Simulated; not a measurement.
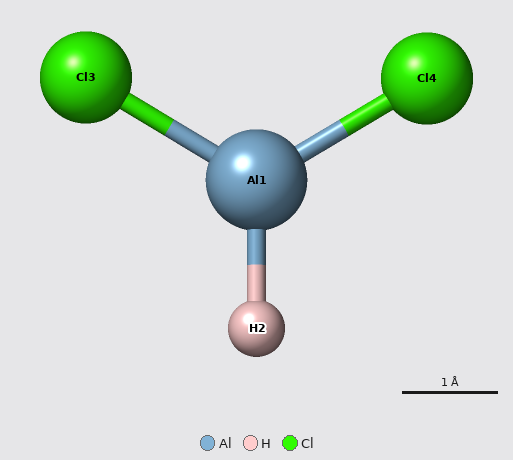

The input geometry (ball-and-stick view, seen on its broad side; atoms are numbered from 1 in the order of the input). Sticks mark near contacts.

## Molecular dynamics, with input and output: AlHCl₂ (part 1 of 2)

- system: AlHCl₂
- method: RKS r2SCAN/def2-SVP

It belongs to a series of runs on one base structure; here: dynamics from the start. Figures and captions count atoms from 1; the log counts them from 0 in places.

Input:
```yaml
crystal:
  periodic: [false, false, false]
  atoms:
    - { symbol: Al, position_ang: [0.0, 0.0, -0.020299] }
    - { symbol: H, position_ang: [0.0, 0.0, 1.545549] }
    - { symbol: Cl, position_ang: [1.796542, 0.0, -1.097625] }
    - { symbol: Cl, position_ang: [-1.796542, 0.0, -1.097625] }
basis:
  gaussian: { orbitals: def2-SVP }
hamiltonian:
  xc: r2scan
md:
  timestep: 0.5
  n_steps: 150
  ensemble: nvt_langevin
  temperature: 700.0
  initial_velocities: maxwell_boltzmann
  seed: 638097
  friction: 0.001
  temperature_schedule:
    - { n_steps: 37, end_temperature: 700.0 }
    - { n_steps: 113, end_temperature: 1400.0 }
```

Launched with:
```bash
dft run input.yaml --threads 1 --pin off --max-ram 2048MiB --backend cpu --events-out ev --progress --plain --runs-dir out
```

The program's output:
```
Engine: dft, x86_64-unknown-linux-gnu
Functional definition: r2SCAN
  parameter k0 = 0.174
  parameter k1 = 0.065
  parameter a1 = 4.9479
  exchange = r2scan_x(k0 = k0, k1 = k1, a1 = a1)
  correlation = r2scan_c
641 factors; their error is unknown
mean field evaluation 1: about -31649.3523 eV, gradient 1.6e1 eV
mean field evaluation 2: about -31649.4344 eV, gradient 1.5e1 eV
mean field evaluation 4: about -31650.0382 eV, gradient 3.1e-1 eV
mean field evaluation 8: about -31649.9953 eV, gradient 3.4e-3 eV
mean field -31649.99531952 eV, -1163.1158748548 hartree, gradient 6.5e-5 eV, S^2 0.000000; 0 other end points of the search recorded, 0 dependent functions left out
the calculation of the forces begins
reference -31649.99532856 eV, -1163.1158751871 hartree; 24, 24 occupied and 35, 35 virtual orbitals, 641 factors
md step     0: t =     0.00 fs  T =   525.0 K (target 700.0 K)  F+E_penalty+E_count = -31649.99531952 eV  E_kin = 0.271446 eV  (25 SCF iters)
these checks for a lower state are left out or cut short: starts, cluster_reference, orbital_swaps, neighbouring_geometries, increment
641 factors; their error is unknown
mean field evaluation 16: about -31649.9949 eV, gradient 7.1e-2 eV
mean field -31649.99490274 eV, -1163.1158595385 hartree, gradient 1.4e-5 eV, S^2 0.000000; 0 other end points of the search recorded, 0 dependent functions left out
the calculation of the forces begins
reference -31649.99491178 eV, -1163.1158598708 hartree; 24, 24 occupied and 35, 35 virtual orbitals, 641 factors
md step     1: t =     0.50 fs  T =   539.5 K (target 700.0 K)  F+E_penalty+E_count = -31649.99490274 eV  E_kin = 0.278926 eV  (27 SCF iters)
[... from here on the SCF iterations and repeated set-up lines of each step are left out, up to the last step ...]
md step     2: t =     1.00 fs  T =   548.2 K (target 700.0 K)  F+E_penalty+E_count = -31649.99361697 eV  E_kin = 0.283425 eV  (27 SCF iters)
md step     3: t =     1.50 fs  T =   548.5 K (target 700.0 K)  F+E_penalty+E_count = -31649.99152665 eV  E_kin = 0.283598 eV  (27 SCF iters)
md step     4: t =     2.00 fs  T =   543.1 K (target 700.0 K)  F+E_penalty+E_count = -31649.98868038 eV  E_kin = 0.280791 eV  (26 SCF iters)
md step     5: t =     2.50 fs  T =   538.9 K (target 700.0 K)  F+E_penalty+E_count = -31649.98529598 eV  E_kin = 0.278649 eV  (28 SCF iters)
md step     6: t =     3.00 fs  T =   516.7 K (target 700.0 K)  F+E_penalty+E_count = -31649.98166813 eV  E_kin = 0.267165 eV  (27 SCF iters)
md step     7: t =     3.50 fs  T =   521.8 K (target 700.0 K)  F+E_penalty+E_count = -31649.97806170 eV  E_kin = 0.269798 eV  (29 SCF iters)
md step     8: t =     4.00 fs  T =   534.9 K (target 700.0 K)  F+E_penalty+E_count = -31649.97461503 eV  E_kin = 0.276578 eV  (29 SCF iters)
md step     9: t =     4.50 fs  T =   525.2 K (target 700.0 K)  F+E_penalty+E_count = -31649.97117549 eV  E_kin = 0.271558 eV  (29 SCF iters)
md step    10: t =     5.00 fs  T =   507.9 K (target 700.0 K)  F+E_penalty+E_count = -31649.96781453 eV  E_kin = 0.262600 eV  (29 SCF iters)
md step    11: t =     5.50 fs  T =   503.6 K (target 700.0 K)  F+E_penalty+E_count = -31649.96484368 eV  E_kin = 0.260378 eV  (29 SCF iters)
md step    12: t =     6.00 fs  T =   480.7 K (target 700.0 K)  F+E_penalty+E_count = -31649.96225701 eV  E_kin = 0.248562 eV  (29 SCF iters)
md step    13: t =     6.50 fs  T =   477.9 K (target 700.0 K)  F+E_penalty+E_count = -31649.95987687 eV  E_kin = 0.247078 eV  (30 SCF iters)
md step    14: t =     7.00 fs  T =   473.7 K (target 700.0 K)  F+E_penalty+E_count = -31649.95757325 eV  E_kin = 0.244902 eV  (29 SCF iters)
md step    15: t =     7.50 fs  T =   475.4 K (target 700.0 K)  F+E_penalty+E_count = -31649.95508723 eV  E_kin = 0.245802 eV  (30 SCF iters)
md step    16: t =     8.00 fs  T =   469.5 K (target 700.0 K)  F+E_penalty+E_count = -31649.95235438 eV  E_kin = 0.242725 eV  (29 SCF iters)
md step    17: t =     8.50 fs  T =   463.1 K (target 700.0 K)  F+E_penalty+E_count = -31649.94942590 eV  E_kin = 0.239425 eV  (24 SCF iters)
md step    18: t =     9.00 fs  T =   444.5 K (target 700.0 K)  F+E_penalty+E_count = -31649.94629376 eV  E_kin = 0.229800 eV  (29 SCF iters)
md step    19: t =     9.50 fs  T =   441.1 K (target 700.0 K)  F+E_penalty+E_count = -31649.94290837 eV  E_kin = 0.228076 eV  (23 SCF iters)
md step    20: t =    10.00 fs  T =   446.1 K (target 700.0 K)  F+E_penalty+E_count = -31649.93928180 eV  E_kin = 0.230646 eV  (23 SCF iters)
md step    21: t =    10.50 fs  T =   440.7 K (target 700.0 K)  F+E_penalty+E_count = -31649.93549673 eV  E_kin = 0.227834 eV  (23 SCF iters)
md step    22: t =    11.00 fs  T =   434.6 K (target 700.0 K)  F+E_penalty+E_count = -31649.93162648 eV  E_kin = 0.224704 eV  (22 SCF iters)
md step    23: t =    11.50 fs  T =   425.8 K (target 700.0 K)  F+E_penalty+E_count = -31649.92781349 eV  E_kin = 0.220174 eV  (22 SCF iters)
md step    24: t =    12.00 fs  T =   402.7 K (target 700.0 K)  F+E_penalty+E_count = -31649.92433747 eV  E_kin = 0.208221 eV  (23 SCF iters)
md step    25: t =    12.50 fs  T =   394.3 K (target 700.0 K)  F+E_penalty+E_count = -31649.92138432 eV  E_kin = 0.203872 eV  (23 SCF iters)
md step    26: t =    13.00 fs  T =   394.1 K (target 700.0 K)  F+E_penalty+E_count = -31649.91896390 eV  E_kin = 0.203742 eV  (21 SCF iters)
md step    27: t =    13.50 fs  T =   390.5 K (target 700.0 K)  F+E_penalty+E_count = -31649.91711791 eV  E_kin = 0.201907 eV  (22 SCF iters)
md step    28: t =    14.00 fs  T =   386.4 K (target 700.0 K)  F+E_penalty+E_count = -31649.91593642 eV  E_kin = 0.199787 eV  (18 SCF iters)
md step    29: t =    14.50 fs  T =   374.2 K (target 700.0 K)  F+E_penalty+E_count = -31649.91543471 eV  E_kin = 0.193451 eV  (18 SCF iters)
md step    30: t =    15.00 fs  T =   378.8 K (target 700.0 K)  F+E_penalty+E_count = -31649.91538849 eV  E_kin = 0.195849 eV  (19 SCF iters)
md step    31: t =    15.50 fs  T =   378.1 K (target 700.0 K)  F+E_penalty+E_count = -31649.91569718 eV  E_kin = 0.195492 eV  (19 SCF iters)
md step    32: t =    16.00 fs  T =   373.0 K (target 700.0 K)  F+E_penalty+E_count = -31649.91631229 eV  E_kin = 0.192855 eV  (22 SCF iters)
md step    33: t =    16.50 fs  T =   368.5 K (target 700.0 K)  F+E_penalty+E_count = -31649.91699543 eV  E_kin = 0.190507 eV  (21 SCF iters)
md step    34: t =    17.00 fs  T =   360.4 K (target 700.0 K)  F+E_penalty+E_count = -31649.91770244 eV  E_kin = 0.186363 eV  (22 SCF iters)
md step    35: t =    17.50 fs  T =   370.0 K (target 700.0 K)  F+E_penalty+E_count = -31649.91858078 eV  E_kin = 0.191280 eV  (22 SCF iters)
md step    36: t =    18.00 fs  T =   353.4 K (target 700.0 K)  F+E_penalty+E_count = -31649.91969379 eV  E_kin = 0.182723 eV  (22 SCF iters)
md step    37: t =    18.50 fs  T =   353.6 K (target 700.0 K)  F+E_penalty+E_count = -31649.92111485 eV  E_kin = 0.182813 eV  (22 SCF iters)
md step    38: t =    19.00 fs  T =   350.5 K (target 703.1 K)  F+E_penalty+E_count = -31649.92286857 eV  E_kin = 0.181197 eV  (22 SCF iters)
md step    39: t =    19.50 fs  T =   345.4 K (target 709.3 K)  F+E_penalty+E_count = -31649.92469104 eV  E_kin = 0.178570 eV  (25 SCF iters)
md step    40: t =    20.00 fs  T =   348.9 K (target 715.5 K)  F+E_penalty+E_count = -31649.92677041 eV  E_kin = 0.180380 eV  (23 SCF iters)
md step    41: t =    20.50 fs  T =   341.8 K (target 721.7 K)  F+E_penalty+E_count = -31649.92930923 eV  E_kin = 0.176749 eV  (23 SCF iters)
md step    42: t =    21.00 fs  T =   333.6 K (target 727.9 K)  F+E_penalty+E_count = -31649.93208504 eV  E_kin = 0.172490 eV  (22 SCF iters)
md step    43: t =    21.50 fs  T =   344.8 K (target 734.1 K)  F+E_penalty+E_count = -31649.93516276 eV  E_kin = 0.178258 eV  (22 SCF iters)
md step    44: t =    22.00 fs  T =   330.1 K (target 740.3 K)  F+E_penalty+E_count = -31649.93862118 eV  E_kin = 0.170685 eV  (23 SCF iters)
md step    45: t =    22.50 fs  T =   349.1 K (target 746.5 K)  F+E_penalty+E_count = -31649.94247462 eV  E_kin = 0.180487 eV  (22 SCF iters)
md step    46: t =    23.00 fs  T =   341.9 K (target 752.7 K)  F+E_penalty+E_count = -31649.94666137 eV  E_kin = 0.176757 eV  (23 SCF iters)
md step    47: t =    23.50 fs  T =   347.5 K (target 758.8 K)  F+E_penalty+E_count = -31649.95095947 eV  E_kin = 0.179682 eV  (22 SCF iters)
md step    48: t =    24.00 fs  T =   360.6 K (target 765.0 K)  F+E_penalty+E_count = -31649.95522965 eV  E_kin = 0.186421 eV  (30 SCF iters)
md step    49: t =    24.50 fs  T =   363.2 K (target 771.2 K)  F+E_penalty+E_count = -31649.95926631 eV  E_kin = 0.187789 eV  (29 SCF iters)
md step    50: t =    25.00 fs  T =   369.0 K (target 777.4 K)  F+E_penalty+E_count = -31649.96287527 eV  E_kin = 0.190780 eV  (28 SCF iters)
md step    51: t =    25.50 fs  T =   365.5 K (target 783.6 K)  F+E_penalty+E_count = -31649.96584700 eV  E_kin = 0.188985 eV  (29 SCF iters)
md step    52: t =    26.00 fs  T =   372.5 K (target 789.8 K)  F+E_penalty+E_count = -31649.96816216 eV  E_kin = 0.192580 eV  (28 SCF iters)
md step    53: t =    26.50 fs  T =   378.8 K (target 796.0 K)  F+E_penalty+E_count = -31649.96989794 eV  E_kin = 0.195845 eV  (28 SCF iters)
md step    54: t =    27.00 fs  T =   375.3 K (target 802.2 K)  F+E_penalty+E_count = -31649.97107391 eV  E_kin = 0.194027 eV  (29 SCF iters)
md step    55: t =    27.50 fs  T =   365.0 K (target 808.4 K)  F+E_penalty+E_count = -31649.97183707 eV  E_kin = 0.188732 eV  (28 SCF iters)
md step    56: t =    28.00 fs  T =   376.7 K (target 814.6 K)  F+E_penalty+E_count = -31649.97232541 eV  E_kin = 0.194788 eV  (28 SCF iters)
md step    57: t =    28.50 fs  T =   373.3 K (target 820.8 K)  F+E_penalty+E_count = -31649.97258231 eV  E_kin = 0.192994 eV  (28 SCF iters)
md step    58: t =    29.00 fs  T =   370.7 K (target 827.0 K)  F+E_penalty+E_count = -31649.97265587 eV  E_kin = 0.191684 eV  (28 SCF iters)
md step    59: t =    29.50 fs  T =   374.9 K (target 833.2 K)  F+E_penalty+E_count = -31649.97258780 eV  E_kin = 0.193835 eV  (24 SCF iters)
md step    60: t =    30.00 fs  T =   386.2 K (target 839.4 K)  F+E_penalty+E_count = -31649.97237260 eV  E_kin = 0.199694 eV  (28 SCF iters)
md step    61: t =    30.50 fs  T =   381.3 K (target 845.6 K)  F+E_penalty+E_count = -31649.97206162 eV  E_kin = 0.197160 eV  (28 SCF iters)
md step    62: t =    31.00 fs  T =   382.6 K (target 851.8 K)  F+E_penalty+E_count = -31649.97167236 eV  E_kin = 0.197829 eV  (29 SCF iters)
md step    63: t =    31.50 fs  T =   382.7 K (target 858.0 K)  F+E_penalty+E_count = -31649.97100185 eV  E_kin = 0.197889 eV  (29 SCF iters)
md step    64: t =    32.00 fs  T =   374.3 K (target 864.2 K)  F+E_penalty+E_count = -31649.96995902 eV  E_kin = 0.193515 eV  (30 SCF iters)
md step    65: t =    32.50 fs  T =   389.3 K (target 870.4 K)  F+E_penalty+E_count = -31649.96839427 eV  E_kin = 0.201264 eV  (30 SCF iters)
md step    66: t =    33.00 fs  T =   377.1 K (target 876.5 K)  F+E_penalty+E_count = -31649.96616150 eV  E_kin = 0.194955 eV  (30 SCF iters)
md step    67: t =    33.50 fs  T =   373.6 K (target 882.7 K)  F+E_penalty+E_count = -31649.96320686 eV  E_kin = 0.193177 eV  (27 SCF iters)
md step    68: t =    34.00 fs  T =   384.3 K (target 888.9 K)  F+E_penalty+E_count = -31649.95955634 eV  E_kin = 0.198713 eV  (28 SCF iters)
md step    69: t =    34.50 fs  T =   372.1 K (target 895.1 K)  F+E_penalty+E_count = -31649.95532022 eV  E_kin = 0.192377 eV  (29 SCF iters)
md step    70: t =    35.00 fs  T =   344.3 K (target 901.3 K)  F+E_penalty+E_count = -31649.95056272 eV  E_kin = 0.178034 eV  (29 SCF iters)
md step    71: t =    35.50 fs  T =   332.7 K (target 907.5 K)  F+E_penalty+E_count = -31649.94547372 eV  E_kin = 0.171997 eV  (28 SCF iters)
md step    72: t =    36.00 fs  T =   316.3 K (target 913.7 K)  F+E_penalty+E_count = -31649.94020087 eV  E_kin = 0.163546 eV  (29 SCF iters)
md step    73: t =    36.50 fs  T =   295.6 K (target 919.9 K)  F+E_penalty+E_count = -31649.93497548 eV  E_kin = 0.152856 eV  (29 SCF iters)
md step    74: t =    37.00 fs  T =   286.2 K (target 926.1 K)  F+E_penalty+E_count = -31649.93003652 eV  E_kin = 0.147989 eV  (22 SCF iters)
md step    75: t =    37.50 fs  T =   291.4 K (target 932.3 K)  F+E_penalty+E_count = -31649.92524046 eV  E_kin = 0.150665 eV  (22 SCF iters)
md step    76: t =    38.00 fs  T =   291.7 K (target 938.5 K)  F+E_penalty+E_count = -31649.92090921 eV  E_kin = 0.150821 eV  (22 SCF iters)
md step    77: t =    38.50 fs  T =   270.3 K (target 944.7 K)  F+E_penalty+E_count = -31649.91761569 eV  E_kin = 0.139744 eV  (25 SCF iters)
md step    78: t =    39.00 fs  T =   285.9 K (target 950.9 K)  F+E_penalty+E_count = -31649.91526266 eV  E_kin = 0.147826 eV  (23 SCF iters)
md step    79: t =    39.50 fs  T =   281.5 K (target 957.1 K)  F+E_penalty+E_count = -31649.91369044 eV  E_kin = 0.145544 eV  (23 SCF iters)
md step    80: t =    40.00 fs  T =   276.4 K (target 963.3 K)  F+E_penalty+E_count = -31649.91278364 eV  E_kin = 0.142906 eV  (23 SCF iters)
md step    81: t =    40.50 fs  T =   283.8 K (target 969.5 K)  F+E_penalty+E_count = -31649.91218508 eV  E_kin = 0.146713 eV  (30 SCF iters)
md step    82: t =    41.00 fs  T =   287.7 K (target 975.7 K)  F+E_penalty+E_count = -31649.91144031 eV  E_kin = 0.148751 eV  (30 SCF iters)
md step    83: t =    41.50 fs  T =   278.5 K (target 981.9 K)  F+E_penalty+E_count = -31649.91029922 eV  E_kin = 0.144019 eV  (29 SCF iters)
md step    84: t =    42.00 fs  T =   269.7 K (target 988.1 K)  F+E_penalty+E_count = -31649.90878671 eV  E_kin = 0.139450 eV  (29 SCF iters)
md step    85: t =    42.50 fs  T =   272.8 K (target 994.2 K)  F+E_penalty+E_count = -31649.90687029 eV  E_kin = 0.141043 eV  (29 SCF iters)
md step    86: t =    43.00 fs  T =   284.1 K (target 1000.4 K)  F+E_penalty+E_count = -31649.90433985 eV  E_kin = 0.146894 eV  (30 SCF iters)
md step    87: t =    43.50 fs  T =   267.8 K (target 1006.6 K)  F+E_penalty+E_count = -31649.90132973 eV  E_kin = 0.138465 eV  (29 SCF iters)
md step    88: t =    44.00 fs  T =   272.3 K (target 1012.8 K)  F+E_penalty+E_count = -31649.89829478 eV  E_kin = 0.140790 eV  (22 SCF iters)
md step    89: t =    44.50 fs  T =   269.8 K (target 1019.0 K)  F+E_penalty+E_count = -31649.89533297 eV  E_kin = 0.139480 eV  (23 SCF iters)
md step    90: t =    45.00 fs  T =   259.5 K (target 1025.2 K)  F+E_penalty+E_count = -31649.89280752 eV  E_kin = 0.134156 eV  (22 SCF iters)
md step    91: t =    45.50 fs  T =   262.6 K (target 1031.4 K)  F+E_penalty+E_count = -31649.89151308 eV  E_kin = 0.135793 eV  (21 SCF iters)
md step    92: t =    46.00 fs  T =   264.9 K (target 1037.6 K)  F+E_penalty+E_count = -31649.89169090 eV  E_kin = 0.136949 eV  (23 SCF iters)
md step    93: t =    46.50 fs  T =   272.8 K (target 1043.8 K)  F+E_penalty+E_count = -31649.89298535 eV  E_kin = 0.141055 eV  (23 SCF iters)
md step    94: t =    47.00 fs  T =   286.1 K (target 1050.0 K)  F+E_penalty+E_count = -31649.89504187 eV  E_kin = 0.147905 eV  (23 SCF iters)
md step    95: t =    47.50 fs  T =   310.8 K (target 1056.2 K)  F+E_penalty+E_count = -31649.89799421 eV  E_kin = 0.160709 eV  (23 SCF iters)
md step    96: t =    48.00 fs  T =   297.6 K (target 1062.4 K)  F+E_penalty+E_count = -31649.90144946 eV  E_kin = 0.153897 eV  (23 SCF iters)
md step    97: t =    48.50 fs  T =   313.0 K (target 1068.6 K)  F+E_penalty+E_count = -31649.90504928 eV  E_kin = 0.161820 eV  (26 SCF iters)
md step    98: t =    49.00 fs  T =   309.5 K (target 1074.8 K)  F+E_penalty+E_count = -31649.90833822 eV  E_kin = 0.160029 eV  (22 SCF iters)
md step    99: t =    49.50 fs  T =   317.1 K (target 1081.0 K)  F+E_penalty+E_count = -31649.91106503 eV  E_kin = 0.163931 eV  (29 SCF iters)
md step   100: t =    50.00 fs  T =   331.7 K (target 1087.2 K)  F+E_penalty+E_count = -31649.91321750 eV  E_kin = 0.171508 eV  (29 SCF iters)
md step   101: t =    50.50 fs  T =   324.4 K (target 1093.4 K)  F+E_penalty+E_count = -31649.91480204 eV  E_kin = 0.167709 eV  (29 SCF iters)
md step   102: t =    51.00 fs  T =   334.5 K (target 1099.6 K)  F+E_penalty+E_count = -31649.91596552 eV  E_kin = 0.172944 eV  (30 SCF iters)
md step   103: t =    51.50 fs  T =   324.4 K (target 1105.8 K)  F+E_penalty+E_count = -31649.91662989 eV  E_kin = 0.167752 eV  (23 SCF iters)
md step   104: t =    52.00 fs  T =   312.0 K (target 1111.9 K)  F+E_penalty+E_count = -31649.91713957 eV  E_kin = 0.161317 eV  (22 SCF iters)
md step   105: t =    52.50 fs  T =   309.7 K (target 1118.1 K)  F+E_penalty+E_count = -31649.91789433 eV  E_kin = 0.160125 eV  (23 SCF iters)
md step   106: t =    53.00 fs  T =   312.1 K (target 1124.3 K)  F+E_penalty+E_count = -31649.91926320 eV  E_kin = 0.161371 eV  (22 SCF iters)
md step   107: t =    53.50 fs  T =   309.9 K (target 1130.5 K)  F+E_penalty+E_count = -31649.92139548 eV  E_kin = 0.160208 eV  (22 SCF iters)
md step   108: t =    54.00 fs  T =   317.2 K (target 1136.7 K)  F+E_penalty+E_count = -31649.92427663 eV  E_kin = 0.164009 eV  (23 SCF iters)
md step   109: t =    54.50 fs  T =   308.4 K (target 1142.9 K)  F+E_penalty+E_count = -31649.92785840 eV  E_kin = 0.159452 eV  (23 SCF iters)
md step   110: t =    55.00 fs  T =   320.6 K (target 1149.1 K)  F+E_penalty+E_count = -31649.93229009 eV  E_kin = 0.165782 eV  (22 SCF iters)
md step   111: t =    55.50 fs  T =   330.1 K (target 1155.3 K)  F+E_penalty+E_count = -31649.93758050 eV  E_kin = 0.170695 eV  (22 SCF iters)
md step   112: t =    56.00 fs  T =   330.8 K (target 1161.5 K)  F+E_penalty+E_count = -31649.94334652 eV  E_kin = 0.171049 eV  (23 SCF iters)
md step   113: t =    56.50 fs  T =   324.6 K (target 1167.7 K)  F+E_penalty+E_count = -31649.94919699 eV  E_kin = 0.167846 eV  (21 SCF iters)
md step   114: t =    57.00 fs  T =   333.6 K (target 1173.9 K)  F+E_penalty+E_count = -31649.95472496 eV  E_kin = 0.172466 eV  (29 SCF iters)
md step   115: t =    57.50 fs  T =   340.5 K (target 1180.1 K)  F+E_penalty+E_count = -31649.95972672 eV  E_kin = 0.176040 eV  (29 SCF iters)
md step   116: t =    58.00 fs  T =   347.0 K (target 1186.3 K)  F+E_penalty+E_count = -31649.96419195 eV  E_kin = 0.179419 eV  (28 SCF iters)
md step   117: t =    58.50 fs  T =   348.1 K (target 1192.5 K)  F+E_penalty+E_count = -31649.96800297 eV  E_kin = 0.179983 eV  (28 SCF iters)
md step   118: t =    59.00 fs  T =   354.9 K (target 1198.7 K)  F+E_penalty+E_count = -31649.97114097 eV  E_kin = 0.183499 eV  (24 SCF iters)
```

The r2SCAN/def2-SVP dynamics run behind this (4 atoms in its input) took 3 min of wall time on one thread of Intel Xeon 6975P-C (Granite Rapids), with a peak memory of 0.13 GiB. The host was shared, so the time is rough. The program was a development build.
